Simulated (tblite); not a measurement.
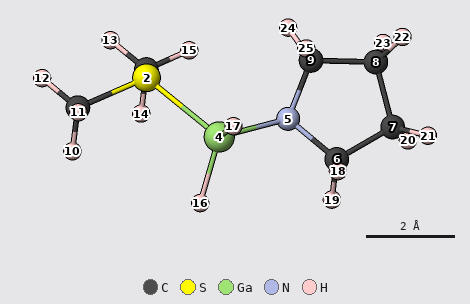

The starting structure (ball-and-stick view, seen at a tilt; atoms are numbered from 1 in the order of the input). Sticks mark near contacts. Bond lengths as drawn: C–C 1.51 to 1.53 Å, C–H 1.10 to 1.12 Å, C–N 1.45 to 1.47 Å, C–S 1.78 Å, Ga–H 1.59 to 1.61 Å, Ga–N 1.94 Å and Ga–S 2.23 Å.

## Geometry relaxation, with input and output: C6H16GaNS (part 1 of 2)

System: C6H16GaNS, SMILES C[S+](C)[GaH2-][N]1CCCC1.
Method: GFN2-xTB geometry optimisation, gas phase (tblite 0.8.0).

## Input file
```
{"job": {"xc": "GFN2-xTB", "basis": "xTB", "kind": "relax"}, "charge": 0, "multiplicity": 1}
C      3.871200     0.986200     0.164300
S      2.345800     0.203800     0.655100
C      2.441800    -1.542900     0.306900
Ga     0.641300     1.112700    -0.449200
N     -0.866900    -0.102500    -0.376800
C     -1.999500     0.379600    -1.178100
C     -3.243300    -0.247400    -0.585200
C     -2.841400    -0.676400     0.826100
C     -1.383400    -0.282500     0.968700
H      4.008200     0.847500    -0.920800
H      3.803500     2.071400     0.392100
H      4.710600     0.536700     0.717800
H      3.283800    -1.988700     0.855900
H      2.571800    -1.686600    -0.790500
H      1.488900    -2.021400     0.629900
H      1.068000     1.355800    -1.959800
H      0.241100     2.509400     0.246500
H     -2.084000     1.483700    -1.113400
H     -1.868800     0.085700    -2.232500
H     -3.542800    -1.134700    -1.175400
H     -4.085900     0.485800    -0.552100
H     -3.476600    -0.175200     1.590700
H     -2.947500    -1.775500     0.940500
H     -0.819200    -1.074900     1.496800
H     -1.327600     0.674300     1.551500
```

The first line tells a small driver script what to run in tblite; the rest is the geometry in Å.

Command:
```bash
OMP_NUM_THREADS=1 python <driver script> task.json out
```

## Log
```
step      E/eV     max force
  0    -771.16806    2.684
  1    -771.42577    1.910
  2    -771.59239    0.857
  3    -771.64639    0.551
  4    -771.67568    0.295
  5    -771.68532    0.261
  6    -771.69621    0.304
  7    -771.70836    0.277
  8    -771.71916    0.210
  9    -771.72751    0.198
 10    -771.73619    0.255
 11    -771.74812    0.305
 12    -771.76170    0.334
 13    -771.77487    0.274
 14    -771.78808    0.273
 15    -771.80103    0.251
 16    -771.81379    0.271
 17    -771.82562    0.245
 18    -771.83449    0.254
 19    -771.84208    0.242
 20    -771.85052    0.251
 21    -771.85917    0.284
 22    -771.86702    0.224
 23    -771.87387    0.161
 24    -771.87989    0.151
 25    -771.88556    0.182
 26    -771.89121    0.219
 27    -771.89676    0.189
 28    -771.90243    0.145
 29    -771.90826    0.146
 30    -771.91403    0.209
 31    -771.92002    0.229
 32    -771.92720    0.232
 33    -771.93600    0.203
 34    -771.94528    0.200
 35    -771.95403    0.223
 36    -771.96326    0.236
 37    -771.97431    0.229
 38    -771.98618    0.271
 39    -771.99641    0.224
 40    -772.00214    0.241
 41    -772.01054    0.189
 42    -772.01650    0.122
 43    -772.02296    0.144
 44    -772.02687    0.164
 45    -772.03133    0.165
 46    -772.03737    0.182
 47    -772.04463    0.155
 48    -772.05028    0.120
 49    -772.05391    0.106
 50    -772.05699    0.124
 51    -772.06082    0.195
 52    -772.06519    0.220
 53    -772.06902    0.152
 54    -772.07175    0.122
 55    -772.07412    0.095
 56    -772.07638    0.114
 57    -772.07851    0.102
 58    -772.08009    0.084
 59    -772.08172    0.082
 60    -772.08326    0.088
 61    -772.08482    0.104
 62    -772.08639    0.088
 63    -772.08809    0.074
 64    -772.08976    0.076
 65    -772.09121    0.085
 66    -772.09248    0.073
 67    -772.09380    0.074
 68    -772.09523    0.080
 69    -772.09661    0.076
 70    -772.09767    0.084
 71    -772.09854    0.076
 72    -772.09931    0.054
 73    -772.10012    0.049
 74    -772.10049    0.047
 75    -772.10096    0.041
 76    -772.10142    0.043
 77    -772.10206    0.058
 78    -772.10280    0.068
 79    -772.10367    0.065
 80    -772.10466    0.059
 81    -772.10569    0.059
 82    -772.10664    0.069
 83    -772.10751    0.064
 84    -772.10838    0.072
 85    -772.10930    0.071
 86    -772.11007    0.053
 87    -772.11057    0.043
 88    -772.11088    0.035
 89    -772.11114    0.028
 90    -772.11140    0.033
 91    -772.11168    0.035
 92    -772.11200    0.038
 93    -772.11240    0.037
 94    -772.11291    0.039
 95    -772.11346    0.048
 96    -772.11389    0.049
 97    -772.11422    0.048
 98    -772.11459    0.055
 99    -772.11514    0.072
100    -772.11595    0.090
101    -772.11704    0.092
102    -772.11837    0.073
103    -772.11987    0.065
104    -772.12156    0.103
105    -772.12348    0.153
106    -772.12560    0.162
107    -772.12785    0.127
108    -772.12993    0.102
109    -772.13146    0.151
110    -772.13308    0.132
111    -772.13431    0.080
112    -772.13505    0.052
113    -772.13569    0.062
114    -772.13637    0.063
115    -772.13707    0.064
116    -772.13777    0.050
117    -772.13850    0.052
118    -772.13943    0.077
119    -772.14054    0.081
120    -772.14161    0.080
121    -772.14267    0.099
122    -772.14356    0.071
123    -772.14475    0.064
124    -772.14547    0.065
125    -772.14640    0.062
126    -772.14712    0.057
127    -772.14772    0.047
128    -772.14810    0.039
129    -772.14834    0.036
130    -772.14859    0.034
131    -772.14882    0.034
132    -772.14918    0.034
133    -772.14941    0.034
134    -772.14969    0.036
135    -772.14991    0.036
136    -772.15015    0.029
137    -772.15043    0.030
138    -772.15067    0.029
139    -772.15089    0.030
140    -772.15111    0.030
141    -772.15134    0.033
142    -772.15159    0.032
143    -772.15183    0.036
144    -772.15205    0.031
145    -772.15224    0.025
146    -772.15242    0.027
147    -772.15261    0.028
148    -772.15281    0.029
149    -772.15302    0.029
150    -772.15325    0.038
151    -772.15351    0.038
152    -772.15381    0.034
153    -772.15406    0.026
154    -772.15423    0.028
155    -772.15436    0.026
156    -772.15449    0.021
157    -772.15463    0.024
158    -772.15474    0.020
159    -772.15484    0.024
160    -772.15495    0.025
161    -772.15510    0.026
162    -772.15527    0.029
163    -772.15545    0.034
164    -772.15564    0.031
165    -772.15585    0.026
166    -772.15608    0.029
167    -772.15628    0.028
168    -772.15645    0.028
169    -772.15660    0.033
170    -772.15673    0.031
171    -772.15686    0.022
172    -772.15698    0.023
173    -772.15711    0.031
174    -772.15728    0.033
175    -772.15749    0.033
176    -772.15770    0.038
177    -772.15796    0.038
178    -772.15820    0.039
179    -772.15854    0.038
180    -772.15871    0.043
181    -772.15899    0.033
182    -772.15921    0.038
183    -772.15953    0.042
184    -772.15984    0.041
185    -772.16008    0.031
186    -772.16013    0.044
187    -772.16033    0.032
188    -772.16044    0.022
189    -772.16061    0.023
190    -772.16069    0.018
191    -772.16076    0.017
192    -772.16082    0.014
193    -772.16087    0.018
194    -772.16091    0.014
195    -772.16095    0.013
196    -772.16098    0.013
197    -772.16102    0.014
198    -772.16105    0.015
199    -772.16109    0.012
200    -772.16112    0.011
201    -772.16116    0.012
202    -772.16119    0.012
203    -772.16121    0.014
204    -772.16124    0.012
205    -772.16128    0.014
206    -772.16131    0.014
207    -772.16135    0.011
208    -772.16139    0.014
209    -772.16143    0.011
210    -772.16147    0.014
211    -772.16151    0.017
212    -772.16155    0.016
213    -772.16159    0.012
214    -772.16161    0.009
215    -772.16164    0.013
216    -772.16167    0.013
217    -772.16169    0.010
218    -772.16171    0.009
219    -772.16173    0.010
220    -772.16175    0.010
221    -772.16177    0.009
222    -772.16179    0.010
223    -772.16181    0.009
224    -772.16183    0.009
225    -772.16185    0.011
226    -772.16187    0.010
227    -772.16189    0.010
228    -772.16191    0.009
229    -772.16193    0.012
230    -772.16195    0.012
231    -772.16198    0.014
232    -772.16201    0.013
233    -772.16203    0.009
234    -772.16205    0.008
235    -772.16207    0.009
236    -772.16209    0.012
237    -772.16212    0.013
238    -772.16214    0.010
239    -772.16217    0.009
240    -772.16219    0.013
241    -772.16222    0.018
242    -772.16227    0.019
243    -772.16232    0.014
244    -772.16236    0.014
245    -772.16238    0.009
246    -772.16241    0.012
247    -772.16243    0.013
248    -772.16246    0.010
249    -772.16248    0.015
250    -772.16250    0.019
251    -772.16252    0.016
252    -772.16255    0.009
253    -772.16256    0.009
254    -772.16257    0.009
255    -772.16259    0.009
256    -772.16260    0.007
257    -772.16260    0.007
258    -772.16261    0.006
259    -772.16262    0.006
260    -772.16262    0.005
261    -772.16263    0.009
262    -772.16264    0.010
263    -772.16265    0.007
264    -772.16266    0.007
265    -772.16267    0.008
266    -772.16269    0.014
267    -772.16271    0.017
268    -772.16273    0.013
269    -772.16275    0.009
270    -772.16276    0.010
271    -772.16279    0.012
272    -772.16281    0.013
273    -772.16284    0.009
274    -772.16285    0.008
275    -772.16287    0.009
276    -772.16288    0.013
277    -772.16291    0.015
278    -772.16293    0.012
279    -772.16297    0.009
280    -772.16299    0.012
281    -772.16302    0.014
282    -772.16304    0.011
283    -772.16306    0.012
284    -772.16308    0.011
285    -772.16311    0.012
286    -772.16314    0.012
287    -772.16317    0.011
288    -772.16321    0.013
289    -772.16324    0.014
290    -772.16327    0.013
291    -772.16329    0.016
292    -772.16333    0.013
293    -772.16337    0.012
294    -772.16341    0.009
295    -772.16344    0.011
296    -772.16347    0.011
297    -772.16349    0.011
298    -772.16353    0.013
299    -772.16356    0.014
300    -772.16359    0.012
301    -772.16362    0.011
302    -772.16365    0.010
303    -772.16367    0.012
304    -772.16370    0.012
305    -772.16372    0.009
306    -772.16374    0.008
307    -772.16375    0.008
308    -772.16377    0.012
309    -772.16379    0.014
310    -772.16381    0.010
311    -772.16383    0.009
312    -772.16384    0.009
313    -772.16387    0.012
314    -772.16389    0.016
315    -772.16392    0.014
316    -772.16396    0.012
317    -772.16400    0.016
318    -772.16405    0.017
319    -772.16411    0.018
320    -772.16416    0.020
321    -772.16419    0.024
322    -772.16425    0.019
323    -772.16434    0.017
324    -772.16442    0.018
325    -772.16451    0.017
326    -772.16458    0.019
327    -772.16466    0.018
328    -772.16476    0.017
329    -772.16487    0.019
330    -772.16496    0.018
331    -772.16502    0.019
332    -772.16508    0.017
333    -772.16514    0.018
334    -772.16522    0.025
335    -772.16530    0.020
336    -772.16540    0.016
337    -772.16547    0.016
338    -772.16559    0.021
339    -772.16574    0.026
340    -772.16588    0.021
341    -772.16600    0.029
342    -772.16612    0.034
343    -772.16625    0.033
344    -772.16639    0.025
345    -772.16658    0.019
346    -772.16664    0.018
347    -772.16674    0.017
348    -772.16680    0.014
349    -772.16685    0.013
350    -772.16688    0.016
351    -772.16691    0.016
352    -772.16694    0.014
353    -772.16696    0.010
354    -772.16698    0.011
355    -772.16700    0.011
356    -772.16702    0.007
357    -772.16703    0.007
358    -772.16704    0.008
359    -772.16706    0.009
360    -772.16707    0.010
361    -772.16709    0.009
362    -772.16710    0.008
363    -772.16712    0.008
364    -772.16713    0.006
365    -772.16713    0.005
366    -772.16714    0.006
367    -772.16714    0.006
368    -772.16715    0.005
369    -772.16716    0.007
370    -772.16716    0.004
371    -772.16717    0.004
372    -772.16717    0.005
373    -772.16717    0.005
374    -772.16718    0.005
375    -772.16718    0.003
376    -772.16718    0.004
377    -772.16718    0.004
378    -772.16719    0.004
379    -772.16719    0.004
380    -772.16719    0.004
381    -772.16720    0.004
382    -772.16720    0.004
383    -772.16720    0.004
384    -772.16721    0.004
385    -772.16721    0.004
386    -772.16721    0.003
387    -772.16721    0.003
388    -772.16722    0.004
389    -772.16722    0.004
390    -772.16722    0.003
391    -772.16722    0.004
392    -772.16723    0.004
393    -772.16723    0.004
394    -772.16723    0.005
395    -772.16724    0.004
396    -772.16724    0.004
397    -772.16724    0.004
398    -772.16724    0.003
```

## Trajectory as extended XYZ (Å, eV, eV/Å), 12 frames, from step=0 to step=398
```
25
Properties=species:S:1:pos:R:3:forces:R:3 step=0 energy=-771.16806
C     3.8712    0.9862    0.1643    0.9540   0.2130  -0.7240
S     2.3458    0.2038    0.6551    0.0150   0.0270   2.2600
C     2.4418   -1.5429    0.3069    0.1620  -1.0200  -0.9370
Ga    0.6413    1.1127   -0.4492   -2.0860   0.8210  -1.4760
N    -0.8669   -0.1025   -0.3768    0.5750  -0.0050  -0.3040
C    -1.9995    0.3796   -1.1781    0.3950   0.3400  -0.1790
C    -3.2433   -0.2474   -0.5852   -0.9910  -0.1640  -0.0550
C    -2.8414   -0.6764    0.8261   -0.8370  -0.4670   0.5490
C    -1.3834   -0.2825    0.9687    0.1970   0.3780   0.5260
H     4.0082    0.8475   -0.9208    0.1140   0.1580   0.3570
H     3.8035    2.0714    0.3921   -0.1060  -0.7510  -0.0860
H     4.7106    0.5367    0.7178   -0.3220   0.2190  -0.2060
H     3.2838   -1.9887    0.8559   -0.3010   0.1740  -0.1940
H     2.5718   -1.6866   -0.7905   -0.0980  -0.0850   0.7180
H     1.4889   -2.0214    0.6299    0.6300   0.5390  -0.2340
H     1.0680    1.3558   -1.9598    0.2070  -0.1110   0.2420
H     0.2411    2.5094    0.2465    0.3820  -0.3810   0.0250
H    -2.0840    1.4837   -1.1134   -0.0060  -0.0970  -0.1820
H    -1.8688    0.0857   -2.2325    0.1560   0.2290   0.2410
H    -3.5428   -1.1347   -1.1754   -0.0080   0.5040   0.2410
H    -4.0859    0.4858   -0.5521    0.5390  -0.6380  -0.1710
H    -3.4766   -0.1752    1.5907    0.4100  -0.4240  -0.3900
H    -2.9475   -1.7755    0.9405   -0.0460   0.5900   0.0050
H    -0.8192   -1.0749    1.4968    0.0380   0.3710  -0.0520
H    -1.3276    0.6743    1.5515    0.0270  -0.4190   0.0260
25
Properties=species:S:1:pos:R:3:forces:R:3 step=36 energy=-771.96326
C     3.7694    0.9331    0.2141   -0.0880  -0.0420   0.0230
S     2.3678    0.1261    1.0372   -0.1670   0.0560   0.0050
C     2.3851   -1.4978    0.2329   -0.0030   0.1050   0.0080
Ga    0.6834    1.1390   -0.5444   -0.1010  -0.2090  -0.0430
N    -0.9042    0.1685   -0.2892   -0.0550   0.0310   0.0660
C    -2.0662    0.5158   -1.1072    0.0370   0.0240  -0.0050
C    -3.2151   -0.3808   -0.6113    0.1140   0.0610  -0.0460
C    -2.8126   -0.7683    0.8190    0.0950   0.0470  -0.0260
C    -1.4454   -0.0933    1.0432    0.0050   0.0050   0.0220
H     3.6787    0.8251   -0.8621   -0.0300  -0.0560  -0.1370
H     3.7100    1.9879    0.4655    0.0830   0.0300   0.1000
H     4.6906    0.4904    0.5717    0.0880   0.0260   0.0580
H     3.2680   -2.0337    0.5616   -0.0130  -0.1140   0.0190
H     2.3772   -1.3750   -0.8458    0.0270   0.0580  -0.1490
H     1.4705   -2.0022    0.5294    0.0390  -0.0750   0.1020
H     1.5162    0.6871   -1.8132   -0.1580   0.1360   0.0550
H     0.7802    2.6270   -0.0661    0.1260   0.0110  -0.0820
H    -2.3752    1.5689   -0.9826    0.0780  -0.0080   0.0060
H    -1.8088    0.3586   -2.1603   -0.0750   0.0190  -0.0210
H    -3.3156   -1.2695   -1.2341    0.0040   0.0580  -0.0120
H    -4.1529    0.1742   -0.6297   -0.0170  -0.1030  -0.0440
H    -3.5295   -0.3995    1.5528   -0.0170  -0.1350  -0.0180
H    -2.7349   -1.8522    0.9031    0.0170   0.0470   0.0900
H    -0.7438   -0.7315    1.5940   -0.0280   0.0240   0.0680
H    -1.6039    0.8262    1.6306    0.0380   0.0020  -0.0410
25
Properties=species:S:1:pos:R:3:forces:R:3 step=72 energy=-772.09931
C     3.6587    0.8436    0.2876   -0.0110  -0.0230   0.0190
S     2.1908    0.0443    0.9933    0.0470  -0.0260   0.0060
C     2.2998   -1.5631    0.1597   -0.0030   0.0200   0.0280
Ga    0.6891    1.1650   -0.6532   -0.0130   0.0300   0.0310
N    -0.9517    0.5459   -0.1124   -0.0290   0.0150  -0.0320
C    -2.0920    0.6842   -1.0060   -0.0300  -0.0220  -0.0060
C    -3.0098   -0.4966   -0.6477    0.0070  -0.0050   0.0170
C    -2.6431   -0.8283    0.8098    0.0220   0.0090   0.0080
C    -1.5350    0.1811    1.1675    0.0160   0.0270  -0.0240
H     3.5480    0.9372   -0.7939    0.0000   0.0150  -0.0060
H     3.7228    1.8275    0.7433    0.0280   0.0340  -0.0150
H     4.5362    0.2563    0.5416    0.0040  -0.0010  -0.0020
H     3.2589   -2.0138    0.3970    0.0030  -0.0050   0.0070
H     2.1805   -1.4337   -0.9154   -0.0150  -0.0050  -0.0050
H     1.4946   -2.1731    0.5559   -0.0370  -0.0270  -0.0160
H     1.2073    0.4522   -1.9458    0.0060   0.0080  -0.0250
H     1.1956    2.6390   -0.5030    0.0130  -0.0100   0.0260
H    -2.6308    1.6325   -0.8401    0.0210  -0.0270   0.0240
H    -1.7536    0.6637   -2.0496    0.0030   0.0090   0.0090
H    -2.8001   -1.3450   -1.2983   -0.0150   0.0020   0.0040
H    -4.0594   -0.2271   -0.7554    0.0010  -0.0170  -0.0110
H    -3.4949   -0.7258    1.4801   -0.0100  -0.0150   0.0020
H    -2.2647   -1.8473    0.8875   -0.0060   0.0000   0.0000
H    -0.7740   -0.2429    1.8308    0.0200   0.0080  -0.0050
H    -1.9843    1.0484    1.6758   -0.0200   0.0080  -0.0330
```

The GFN2-xTB geometry optimisation behind this (25 atoms in its input) took 6.6 s on one thread of Arm Neoverse N1. The host was shared with other jobs, which can slow a run.
